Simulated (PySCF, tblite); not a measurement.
# C5H7NO, a complex of two parts: infrared bands, interaction energy, NMR shifts and spin-spin couplings, part 2 of 4

tblite 0.8.0 and PySCF 2.14.0. Atoms count from 0, parts from 1.

## 5. NMR shieldings: PBE0/pcSseg-1

Job settings and geometry (Å):

```
{"job": {"kind": "nmr", "xc": "PBE0", "basis": "pcSseg-1"}, "charge": 0, "multiplicity": 1, "parts": [{"atoms": "0-3", "charge": 0, "multiplicity": 1}, {"atoms": "4-13", "charge": 0, "multiplicity": 1}]}
N     -0.636081    -0.207183    -0.525254
C      0.455233    -0.586866    -0.245797
O      1.456205    -1.129331    -0.038805
H     -1.144216     0.656924    -0.471901
C     -3.762274     1.710384    -1.114549
C     -2.602074     2.271433    -0.454513
C     -1.641821     2.742044     0.091882
C     -0.482380     3.307836     0.749321
H     -4.667309     2.194257    -0.748146
H     -3.689931     1.865880    -2.190905
H     -3.827908     0.640496    -0.916438
H     -0.759449     4.230430     1.258236
H     -0.085139     2.607307     1.484147
H      0.293573     3.529434     0.016464
```

Method: GIAO PBE0/pcSseg-1 NMR shielding, non-relativistic, gas phase.

Output:

```text
coarse grid: 11920 points
cycle   1  E = -324.0883976578  dE =  1.010e+00  |g| = 7.399e-01  |ddm| = 3.813e+00
cycle   2  E = -323.8990373630  dE =  1.894e-01  |g| = 1.277e+00  |ddm| = 1.237e+00
cycle   3  E = -324.1815106059  dE = -2.825e-01  |g| = 2.715e-01  |ddm| = 7.916e-01
cycle   4  E = -324.1957980452  dE = -1.429e-02  |g| = 8.555e-02  |ddm| = 2.104e-01
cycle   5  E = -324.1972474614  dE = -1.449e-03  |g| = 1.986e-02  |ddm| = 5.984e-02
cycle   6  E = -324.1973356486  dE = -8.819e-05  |g| = 5.494e-03  |ddm| = 2.082e-02
cycle   7  E = -324.1973399207  dE = -4.272e-06  |g| = 3.554e-03  |ddm| = 6.086e-03
cycle   8  E = -324.1973429467  dE = -3.026e-06  |g| = 4.420e-04  |ddm| = 2.615e-03
final grid: 115848 points
cycle   9  E = -324.2482763683  dE = -1.371e-05  |g| = 1.226e-02  |ddm| = 5.230e-02
cycle  10  E = -324.2481881419  dE =  8.823e-05  |g| = 2.468e-02  |ddm| = 2.098e-02
cycle  11  E = -324.2483038383  dE = -1.157e-04  |g| = 3.195e-03  |ddm| = 1.470e-02
cycle  12  E = -324.2483061500  dE = -2.312e-06  |g| = 3.835e-04  |ddm| = 2.185e-03
cycle  13  E = -324.2483061731  dE = -2.315e-08  |g| = 1.393e-04  |ddm| = 2.911e-04
cycle  14  E = -324.2483061769  dE = -3.732e-09  |g| = 5.384e-05  |ddm| = 1.220e-04
cycle  15  E = -324.2483061775  dE = -6.303e-10  |g| = 1.943e-05  |ddm| = 4.699e-05
converged SCF energy = -324.2483061775

GIAO shielding tensors (ppm)
atom      isotropic    diamagn.    paramagn.     s11        s22        s33       span
  0 N      231.087     334.499    -103.412    158.105    184.650    350.505    192.400
  1 C       58.882     263.376    -204.494    -55.892    -46.046    278.585    334.477
  2 O      204.973     402.728    -197.755     77.222    150.001    387.695    310.473
  3 H       26.068      39.604     -13.536     14.720     17.234     46.249     31.529
  4 C      182.660     252.196     -69.536    175.021    175.522    197.438     22.417
  5 C      101.215     266.716    -165.501     15.013     20.989    267.644    252.631
  6 C      100.707     264.604    -163.897     12.973     21.953    267.195    254.222
  7 C      182.534     253.223     -70.689    174.845    175.687    197.069     22.224
  8 H       29.658      22.751       6.908     24.355     27.535     37.085     12.729
  9 H       29.773      27.914       1.859     24.854     27.731     36.734     11.880
 10 H       29.818      34.183      -4.365     24.358     29.169     35.926     11.568
 11 H       29.607      23.222       6.385     24.317     27.486     37.018     12.701
 12 H       29.833      34.869      -5.036     24.924     28.646     35.929     11.006
 13 H       29.770      30.934      -1.163     25.185     27.752     36.373     11.188

== part 1 alone, relaxed ==
coarse grid: 3856 points
cycle   1  E = -168.3712276954  dE =  6.168e-01  |g| = 6.693e-01  |ddm| = 1.855e+00
cycle   2  E = -168.1549343437  dE =  2.163e-01  |g| = 1.287e+00  |ddm| = 9.748e-01
cycle   3  E = -168.4427399526  dE = -2.878e-01  |g| = 2.361e-01  |ddm| = 7.240e-01
cycle   4  E = -168.4537325827  dE = -1.099e-02  |g| = 6.000e-02  |ddm| = 1.577e-01
cycle   5  E = -168.4544712917  dE = -7.387e-04  |g| = 1.091e-02  |ddm| = 4.000e-02
cycle   6  E = -168.4544977817  dE = -2.649e-05  |g| = 1.843e-03  |ddm| = 8.436e-03
cycle   7  E = -168.4544984623  dE = -6.806e-07  |g| = 2.037e-04  |ddm| = 1.113e-03
final grid: 38784 points
cycle   8  E = -168.4812715706  dE =  9.133e-06  |g| = 1.120e-02  |ddm| = 1.207e-02
cycle   9  E = -168.4811777963  dE =  9.377e-05  |g| = 2.482e-02  |ddm| = 1.798e-02
cycle  10  E = -168.4812937370  dE = -1.159e-04  |g| = 1.364e-03  |ddm| = 1.333e-02
cycle  11  E = -168.4812941612  dE = -4.242e-07  |g| = 2.422e-04  |ddm| = 8.414e-04
cycle  12  E = -168.4812941715  dE = -1.028e-08  |g| = 5.057e-05  |ddm| = 1.534e-04
cycle  13  E = -168.4812941720  dE = -4.887e-10  |g| = 1.207e-05  |ddm| = 3.514e-05
converged SCF energy = -168.4812941720

GIAO shielding tensors (ppm)
atom      isotropic    diamagn.    paramagn.     s11        s22        s33       span
  0 N      238.441     327.243     -88.802    168.437    197.658    349.229    180.791
  1 C       59.082     258.968    -199.885    -56.286    -46.276    279.809    336.094
  2 O      198.247     399.232    -200.984     63.510    142.671    388.560    325.050
  3 H       29.437      31.024      -1.587     22.688     22.949     42.675     19.987

== part 2 alone, relaxed ==
coarse grid: 8064 points
cycle   1  E = -155.7006763134  dE =  3.846e-01  |g| = 3.498e-01  |ddm| = 3.265e+00
cycle   2  E = -155.7095365618  dE = -8.860e-03  |g| = 3.011e-01  |ddm| = 9.092e-01
cycle   3  E = -155.7347700894  dE = -2.523e-02  |g| = 2.086e-02  |ddm| = 3.931e-01
cycle   4  E = -155.7348740757  dE = -1.040e-04  |g| = 3.575e-03  |ddm| = 2.820e-02
cycle   5  E = -155.7348767886  dE = -2.713e-06  |g| = 1.390e-03  |ddm| = 6.147e-03
final grid: 77064 points
cycle   6  E = -155.7596479993  dE = -1.962e-05  |g| = 5.327e-03  |ddm| = 3.439e-02
cycle   7  E = -155.7596480899  dE = -9.065e-08  |g| = 5.392e-03  |ddm| = 1.172e-02
cycle   8  E = -155.7596553594  dE = -7.270e-06  |g| = 1.098e-03  |ddm| = 5.227e-03
cycle   9  E = -155.7596556546  dE = -2.952e-07  |g| = 1.118e-04  |ddm| = 8.303e-04
cycle  10  E = -155.7596556570  dE = -2.422e-09  |g| = 5.318e-05  |ddm| = 1.337e-04
cycle  11  E = -155.7596556577  dE = -7.041e-10  |g| = 2.044e-06  |ddm| = 5.090e-05
converged SCF energy = -155.7596556577

GIAO shielding tensors (ppm)
atom      isotropic    diamagn.    paramagn.     s11        s22        s33       span
  0 C      182.129     252.999     -70.870    175.011    175.092    196.284     21.273
  1 C      105.937     264.344    -158.407     21.512     21.593    274.706    253.195
  2 C      105.934     264.349    -158.415     21.497     21.591    274.714    253.217
  3 C      182.114     252.997     -70.883    175.004    175.076    196.261     21.257
  4 H       29.800      29.135       0.664     24.713     28.088     36.598     11.884
  5 H       29.786      29.177       0.608     24.691     28.097     36.569     11.878
  6 H       29.801      29.119       0.683     24.719     28.086     36.598     11.879
  7 H       29.797      29.130       0.667     24.710     28.087     36.594     11.884
  8 H       29.784      29.169       0.615     24.691     28.092     36.569     11.878
  9 H       29.797      29.123       0.674     24.715     28.086     36.590     11.875
```

Run time: 16 s. Hardware: 1 thread of Intel Xeon 6975P-C, shared host; peak memory 0.96 GiB.

The references, computed at this level on geometries of the same kind, shield at (ppm): ¹H TMS 31.72, ¹³C TMS 186.9, ¹⁵N NH3 267.7, ¹⁷O H2O 336.1. Their shielding less the atom's gives the shift. The references are single molecules in the gas phase, so shifts against H2O, NH3, PH3, H3PO4 or CFCl3 are not on the usual liquid scales and can be off by tens of ppm.

| atoms | environment | σ (ppm) | δ (ppm) |
| --- | --- | --- | --- |
| C1 | carbon bonded to N, O | 58.9 | 128.0 |
| C6 | carbon bonded to 2 C | 100.7 | 86.2 |
| C5 | carbon bonded to 2 C | 101.2 | 85.7 |
| C7 | carbon bonded to C, 3 H | 182.5 | 4.4 |
| C4 | carbon bonded to C, 3 H | 182.7 | 4.3 |
| H3 | hydrogen on a nitrogen bonded to C | 26.07 | 5.65 |
| H11 | hydrogen on a carbon bonded to C | 29.61 | 2.11 |
| H8 | hydrogen on a carbon bonded to C | 29.66 | 2.06 |
| H13 | hydrogen on a carbon bonded to C | 29.77 | 1.95 |
| H9 | hydrogen on a carbon bonded to C | 29.77 | 1.94 |
| H10 | hydrogen on a carbon bonded to C | 29.82 | 1.90 |
| H12 | hydrogen on a carbon bonded to C | 29.83 | 1.88 |
| N0 | nitrogen bonded to C, H | 231.1 | 36.6 |
| O2 | oxygen bonded to C | 205.0 | 131.1 |

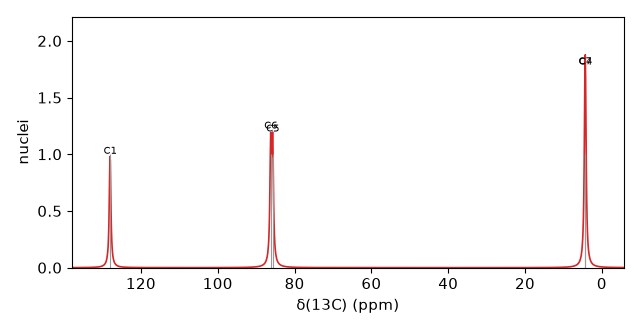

¹³C lines at the computed shifts, without couplings. Lines are broadened to a width of 0.50 ppm (Lorentzian).

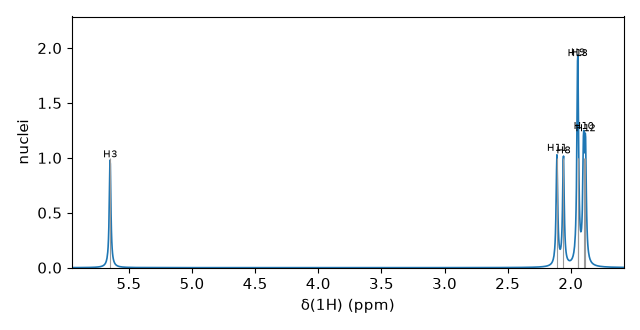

¹H lines at the computed shifts, without couplings. Lines are broadened to a width of 0.02 ppm (Lorentzian).

The run also stored atomic charges by several schemes (e):

| atoms | Mulliken | IAO | Hirshfeld | ESP fit |
| --- | --- | --- | --- | --- |
| N0 | -0.48 | -0.49 | -0.23 | -0.68 |
| C1 | 0.57 | 0.52 | 0.23 | 0.69 |
| O2 | -0.35 | -0.38 | -0.21 | -0.42 |
| C4 | -0.18 | -0.44 | -0.09 | -0.50 |
| C5 | -0.27 | -0.07 | -0.04 | -0.02 |
| C6 | -0.25 | -0.07 | -0.05 | -0.04 |
| C7 | -0.18 | -0.44 | -0.10 | -0.50 |

IAO charges:

N0 -0.49; C1 0.52; O2 -0.38; H3 0.31; C4 -0.44; C5 -0.07; C6 -0.07; C7 -0.44; H8 0.18; H9 0.17; H10 0.17; H11 0.18; H12 0.17; H13 0.17

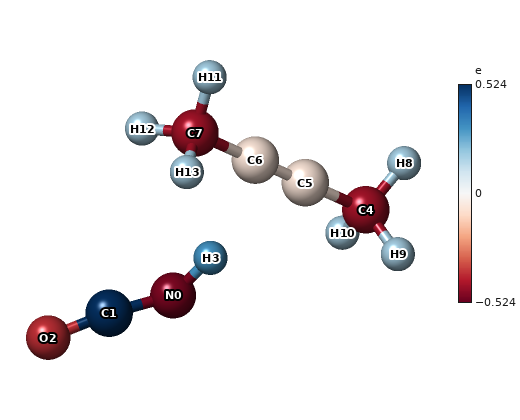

IAO charges, as colours on the atoms.

Mayer bond orders: N0–C1 2.01, C1–O2 2.04, C4–C5 1.22, C5–C6 2.57, C6–C7 1.22.

Against the parts alone, each relaxed by itself:

| atom | σ alone (ppm) | σ in the cluster | shift on binding (ppm) |
| --- | --- | --- | --- |
| N0 | 238.44 | 231.09 | +7.35 |
| O2 | 198.25 | 204.97 | -6.73 |
| C6 | 105.93 | 100.71 | +5.23 |
| C5 | 105.94 | 101.22 | +4.72 |
| C4 | 182.13 | 182.66 | -0.53 |
| H3 | 29.44 | 26.07 | +3.37 |
| H11 | 29.80 | 29.61 | +0.19 |
| H8 | 29.80 | 29.66 | +0.14 |
| H12 | 29.78 | 29.83 | -0.05 |

## 6. Indirect couplings: B3LYP/pcJ-1

Same as in step 5 but for these lines:

```diff
@@ -1,2 +1,2 @@
-{"job": {"kind": "nmr", "xc": "PBE0", "basis": "pcSseg-1"}, "charge": 0, "multiplicity": 1, "parts": [{"atoms": "0-3", "charge": 0, "multiplicity": 1}, {"atoms": "4-13", "charge": 0, "multiplicity": 1}]}
+{"job": {"kind": "j", "xc": "B3LYP", "basis": "pcJ-1"}, "charge": 0, "multiplicity": 1, "parts": [{"atoms": "0-3", "charge": 0, "multiplicity": 1}, {"atoms": "4-13", "charge": 0, "multiplicity": 1}]}
 N     -0.636081    -0.207183    -0.525254
```

Method: B3LYP/pcJ-1 indirect spin-spin coupling, non-relativistic, gas phase.

Output:

```text
coarse grid: 11920 points
cycle   1  E = -324.4912451498  dE =  9.483e-01  |g| = 8.256e-01  |ddm| = 3.346e+00
cycle   2  E = -324.2112247271  dE =  2.800e-01  |g| = 1.507e+00  |ddm| = 1.310e+00
cycle   3  E = -324.5961121092  dE = -3.849e-01  |g| = 3.550e-01  |ddm| = 9.377e-01
cycle   4  E = -324.6200706827  dE = -2.396e-02  |g| = 1.160e-01  |ddm| = 2.627e-01
cycle   5  E = -324.6225917046  dE = -2.521e-03  |g| = 3.131e-02  |ddm| = 7.971e-02
cycle   6  E = -324.6228060682  dE = -2.144e-04  |g| = 8.046e-03  |ddm| = 2.607e-02
cycle   7  E = -324.6228151593  dE = -9.091e-06  |g| = 5.120e-03  |ddm| = 8.047e-03
cycle   8  E = -324.6228213375  dE = -6.178e-06  |g| = 7.110e-04  |ddm| = 3.562e-03
final grid: 115848 points
cycle   9  E = -324.6890140007  dE = -1.279e-04  |g| = 8.007e-03  |ddm| = 3.142e-02
cycle  10  E = -324.6889825752  dE =  3.143e-05  |g| = 1.487e-02  |ddm| = 1.227e-02
cycle  11  E = -324.6890241098  dE = -4.153e-05  |g| = 3.419e-03  |ddm| = 9.405e-03
cycle  12  E = -324.6890265211  dE = -2.411e-06  |g| = 4.459e-04  |ddm| = 2.220e-03
cycle  13  E = -324.6890265570  dE = -3.587e-08  |g| = 1.854e-04  |ddm| = 3.088e-04
cycle  14  E = -324.6890265634  dE = -6.396e-09  |g| = 3.173e-05  |ddm| = 1.171e-04
cycle  15  E = -324.6890265636  dE = -2.021e-10  |g| = 1.146e-05  |ddm| = 2.682e-05
converged SCF energy = -324.6890265636

Indirect spin-spin couplings (Hz)
  i      j    bonds     total        FC       PSO       DSO        SD
  0 N    1 C    1    -52.839   -50.804     0.141    -0.084    -2.093
  0 N    2 O    2      4.036    -2.040     2.822    -0.059     3.314
  0 N    3 H    1   -118.217  -116.081    -1.250    -0.364    -0.521
  0 N    4 C   99     -0.258    -0.261     0.015    -0.010    -0.002
  0 N    5 C   99     -1.033    -1.048     0.072    -0.022    -0.035
  0 N    6 C   99     -0.925    -0.952     0.065    -0.020    -0.019
  0 N    7 C   99      0.283     0.281     0.001    -0.004     0.005
  0 N    8 H   99      0.248     0.252    -0.055     0.057    -0.007
  0 N   11 H   99     -0.213    -0.211    -0.087     0.080     0.006
  1 C    2 O    1      9.511     4.344     7.146    -0.058    -1.920
  1 C    3 H    2     29.962    28.772     2.186    -1.069     0.073
  1 C    4 C   99      0.188     0.165     0.049    -0.027     0.001
  1 C    5 C   99      0.208     0.202     0.023    -0.015    -0.002
  1 C   11 H   99      0.324     0.333     0.129    -0.141     0.002
  1 C   12 H   99      0.157     0.174    -0.246     0.231    -0.002
  2 O    3 H    3     -3.772    -1.669    -2.522     0.456    -0.038
  3 H    5 C   99     -1.210    -1.172    -0.945     0.868     0.040
  3 H    6 C   99     -1.175    -1.139    -0.975     0.810     0.129
  3 H    8 H   99      0.203     0.175     0.564    -0.536         -
  3 H   10 H   99      0.323     0.164    -1.758     1.916         -
  3 H   11 H   99      0.415     0.403     0.659    -0.646         -
  3 H   12 H   99      0.283     0.214    -1.293     1.362         -
  4 C    5 C    1     72.611    73.603    -1.622     0.180     0.451
  4 C    6 C    2     12.358    12.587    -0.221    -0.138     0.129
  4 C    7 C    3      1.283     1.284     0.042    -0.074     0.031
  4 C    8 H    1    138.257   136.364     1.156     0.571     0.167
  4 C    9 H    1    137.897   136.001     1.154     0.577     0.165
  4 C   10 H    1    138.080   136.191     1.132     0.588     0.169
  4 C   11 H    4     -1.684    -1.683     0.220    -0.240     0.019
  4 C   12 H    4     -1.733    -1.734     0.221    -0.241     0.020
  4 C   13 H    4     -1.757    -1.756     0.219    -0.240     0.020
  5 C    6 C    1    204.339   185.954     7.250     0.157    10.978
  5 C    7 C    2     12.325    12.554    -0.217    -0.137     0.126
  5 C    8 H    2    -10.852   -10.927     0.077    -0.176     0.174
  5 C    9 H    2    -11.025   -11.086     0.068    -0.173     0.167
  5 C   10 H    2    -10.879   -10.954     0.072    -0.167     0.169
  5 C   11 H    3      4.311     4.123     0.670    -0.403    -0.079
  5 C   12 H    3      4.652     4.440     0.689    -0.395    -0.082
  5 C   13 H    3      4.672     4.460     0.688    -0.398    -0.077
  6 C    7 C    1     73.203    74.187    -1.622     0.181     0.457
  6 C    8 H    3      4.384     4.201     0.664    -0.402    -0.078
  6 C    9 H    3      4.666     4.456     0.686    -0.401    -0.076
  6 C   10 H    3      4.724     4.500     0.706    -0.400    -0.081
  6 C   11 H    2    -10.750   -10.831     0.075    -0.173     0.178
  6 C   12 H    2    -10.892   -10.966     0.067    -0.161     0.169
  6 C   13 H    2    -10.982   -11.043     0.062    -0.167     0.166
  7 C    8 H    4     -1.732    -1.731     0.219    -0.239     0.019
  7 C    9 H    4     -1.772    -1.772     0.219    -0.239     0.020
  7 C   10 H    4     -1.730    -1.732     0.224    -0.243     0.021
  7 C   11 H    1    138.393   136.505     1.144     0.575     0.169
  7 C   12 H    1    137.427   135.520     1.142     0.600     0.165
  7 C   13 H    1    137.746   135.846     1.145     0.589     0.165

== part 1 alone, relaxed ==
coarse grid: 3856 points
cycle   1  E = -168.5608636231  dE =  6.054e-01  |g| = 7.341e-01  |ddm| = 1.835e+00
cycle   2  E = -168.2507843322  dE =  3.101e-01  |g| = 1.509e+00  |ddm| = 1.103e+00
cycle   3  E = -168.6376665822  dE = -3.869e-01  |g| = 3.058e-01  |ddm| = 8.543e-01
cycle   4  E = -168.6559023606  dE = -1.824e-02  |g| = 8.155e-02  |ddm| = 2.032e-01
cycle   5  E = -168.6572013255  dE = -1.299e-03  |g| = 1.685e-02  |ddm| = 5.264e-02
cycle   6  E = -168.6572626901  dE = -6.136e-05  |g| = 2.887e-03  |ddm| = 1.266e-02
cycle   7  E = -168.6572644493  dE = -1.759e-06  |g| = 2.153e-04  |ddm| = 1.799e-03
final grid: 38784 points
cycle   8  E = -168.6898357817  dE = -5.522e-05  |g| = 5.906e-03  |ddm| = 7.428e-03
cycle   9  E = -168.6898075824  dE =  2.820e-05  |g| = 1.346e-02  |ddm| = 9.221e-03
cycle  10  E = -168.6898412032  dE = -3.362e-05  |g| = 1.044e-03  |ddm| = 7.320e-03
cycle  11  E = -168.6898414045  dE = -2.013e-07  |g| = 4.889e-04  |ddm| = 9.330e-04
cycle  12  E = -168.6898414517  dE = -4.719e-08  |g| = 1.376e-04  |ddm| = 2.849e-04
cycle  13  E = -168.6898414548  dE = -3.161e-09  |g| = 1.440e-05  |ddm| = 6.776e-05
cycle  14  E = -168.6898414549  dE = -4.616e-11  |g| = 1.429e-06  |ddm| = 1.043e-05
converged SCF energy = -168.6898414549

Indirect spin-spin couplings (Hz)
  i      j    bonds     total        FC       PSO       DSO        SD
  0 N    1 C    1    -53.948   -52.022     0.114    -0.077    -1.963
  0 N    2 O    2      4.463    -1.715     2.954    -0.062     3.286
  0 N    3 H    1   -118.987  -116.201    -1.936    -0.265    -0.585
  1 C    2 O    1      8.858     4.219     6.938    -0.052    -2.248
  1 C    3 H    2     29.842    28.653     2.250    -1.237     0.175
  2 O    3 H    3     -4.093    -1.714    -2.715     0.514    -0.177

== part 2 alone, relaxed ==
coarse grid: 8064 points
cycle   1  E = -155.9153728759  dE =  3.369e-01  |g| = 4.077e-01  |ddm| = 2.747e+00
cycle   2  E = -155.9183454573  dE = -2.973e-03  |g| = 3.879e-01  |ddm| = 7.625e-01
cycle   3  E = -155.9592783024  dE = -4.093e-02  |g| = 2.688e-02  |ddm| = 4.059e-01
cycle   4  E = -155.9594332780  dE = -1.550e-04  |g| = 4.829e-03  |ddm| = 2.591e-02
cycle   5  E = -155.9594379650  dE = -4.687e-06  |g| = 7.483e-04  |ddm| = 5.323e-03
final grid: 77064 points
cycle   6  E = -155.9935894623  dE = -6.797e-05  |g| = 5.865e-03  |ddm| = 2.155e-02
cycle   7  E = -155.9935860650  dE =  3.397e-06  |g| = 6.919e-03  |ddm| = 8.432e-03
cycle   8  E = -155.9935969071  dE = -1.084e-05  |g| = 1.690e-03  |ddm| = 4.942e-03
cycle   9  E = -155.9935975024  dE = -5.953e-07  |g| = 6.534e-04  |ddm| = 1.518e-03
cycle  10  E = -155.9935976030  dE = -1.006e-07  |g| = 8.652e-05  |ddm| = 4.372e-04
cycle  11  E = -155.9935976049  dE = -1.961e-09  |g| = 3.962e-06  |ddm| = 8.337e-05
cycle  12  E = -155.9935976049  dE = -3.411e-12  |g| = 3.947e-07  |ddm| = 3.988e-06
converged SCF energy = -155.9935976049

Indirect spin-spin couplings (Hz)
  i      j    bonds     total        FC       PSO       DSO        SD
  0 C    1 C    1     74.865    75.736    -1.526     0.167     0.489
  0 C    2 C    2     13.383    13.596    -0.176    -0.148     0.111
  0 C    3 C    3      1.370     1.368     0.049    -0.078     0.031
  0 C    4 H    1    136.651   134.724     1.211     0.549     0.166
  0 C    5 H    1    136.550   134.623     1.213     0.549     0.166
  0 C    6 H    1    136.677   134.751     1.211     0.549     0.166
  0 C    7 H    4     -1.789    -1.784     0.226    -0.252     0.020
  0 C    8 H    4     -1.798    -1.792     0.225    -0.251     0.020
  0 C    9 H    4     -1.782    -1.776     0.226    -0.251     0.020
  1 C    2 C    1    213.336   193.998     7.838     0.141    11.359
  1 C    3 C    2     13.382    13.595    -0.176    -0.148     0.111
  1 C    4 H    2    -11.142   -11.227     0.125    -0.213     0.173
  1 C    5 H    2    -11.197   -11.281     0.124    -0.211     0.170
  1 C    6 H    2    -11.077   -11.162     0.125    -0.213     0.174
  1 C    7 H    3      4.596     4.394     0.719    -0.431    -0.087
  1 C    8 H    3      4.549     4.353     0.709    -0.428    -0.085
  1 C    9 H    3      4.646     4.444     0.721    -0.432    -0.086
  2 C    3 C    1     74.857    75.727    -1.527     0.167     0.489
  2 C    4 H    3      4.589     4.388     0.719    -0.431    -0.087
  2 C    5 H    3      4.553     4.357     0.708    -0.428    -0.084
  2 C    6 H    3      4.649     4.446     0.722    -0.432    -0.087
  2 C    7 H    2    -11.152   -11.237     0.125    -0.212     0.173
  2 C    8 H    2    -11.196   -11.280     0.124    -0.211     0.170
  2 C    9 H    2    -11.074   -11.159     0.125    -0.213     0.173
  3 C    4 H    4     -1.790    -1.784     0.226    -0.252     0.020
  3 C    5 H    4     -1.798    -1.792     0.225    -0.251     0.020
  3 C    6 H    4     -1.782    -1.776     0.226    -0.251     0.020
  3 C    7 H    1    136.629   134.702     1.212     0.549     0.166
  3 C    8 H    1    136.599   134.673     1.212     0.549     0.165
  3 C    9 H    1    136.707   134.781     1.211     0.549     0.166
```

It took 47 s on 1 thread of Intel Xeon 6975P-C, shared host; peak memory 1.1 GiB.

A choice of the couplings up to four bonds, sorted by the number of bonds; isotopes 13C, 1H, 15N, 17O:

| pair | bonds | J (Hz) | Fermi contact (Hz) |
| --- | --- | --- | --- |
| C5–C6 | 1 | 204.3 | 186.0 |
| C7–H11 | 1 | 138.4 | 136.5 |
| C4–H8 | 1 | 138.3 | 136.4 |
| C4–H10 | 1 | 138.1 | 136.2 |
| C4–H9 | 1 | 137.9 | 136.0 |
| C7–H13 | 1 | 137.7 | 135.8 |
| C7–H12 | 1 | 137.4 | 135.5 |
| N0–H3 | 1 | -118.2 | -116.1 |
| C6–C7 | 1 | 73.2 | 74.2 |
| C1–H3 | 2 | 30.0 | 28.8 |
| C4–C6 | 2 | 12.4 | 12.6 |
| C5–C7 | 2 | 12.3 | 12.6 |
| C5–H9 | 2 | -11.0 | -11.1 |
| C6–H13 | 2 | -11.0 | -11.0 |
| C6–H12 | 2 | -10.9 | -11.0 |
| C5–H10 | 2 | -10.9 | -11.0 |
| C5–H8 | 2 | -10.9 | -10.9 |
| C6–H11 | 2 | -10.8 | -10.8 |
| C6–H10 | 3 | 4.7 | 4.5 |
| C5–H13 | 3 | 4.7 | 4.5 |
| C6–H9 | 3 | 4.7 | 4.5 |
| C5–H12 | 3 | 4.7 | 4.4 |
| C6–H8 | 3 | 4.4 | 4.2 |
| C5–H11 | 3 | 4.3 | 4.1 |
| O2–H3 | 3 | -3.8 | -1.7 |
| C4–C7 | 3 | 1.3 | 1.3 |
| C7–H9 | 4 | -1.8 | -1.8 |
| C4–H13 | 4 | -1.8 | -1.8 |
| C4–H12 | 4 | -1.7 | -1.7 |
| C7–H8 | 4 | -1.7 | -1.7 |
| C7–H10 | 4 | -1.7 | -1.7 |
| C4–H11 | 4 | -1.7 | -1.7 |

The spin-dipole term was solved for some atoms only; pairs without it lack that part.

Quadrupole couplings from the field gradients of the same density:

| atom | isotope | eQq/h (MHz) | η |
| --- | --- | --- | --- |
| O2 | 17O | -3.918 | 0.57 |
| N0 | 14N | 2.562 | 0.20 |

What binding changes (parts relaxed alone, same level, their own basis):

| pair | alone (Hz) | in the cluster | change (Hz) |
| --- | --- | --- | --- |
| C5–C6 | 213.3 | 204.3 | -9.0 |
| C4–C5 | 74.9 | 72.6 | -2.3 |
| C7–H11 | 136.6 | 138.4 | +1.8 |
| C6–C7 | 74.9 | 73.2 | -1.7 |
| C4–H8 | 136.7 | 138.3 | +1.6 |
| C4–H10 | 136.7 | 138.1 | +1.4 |

(Continued in part 3 of 4.)
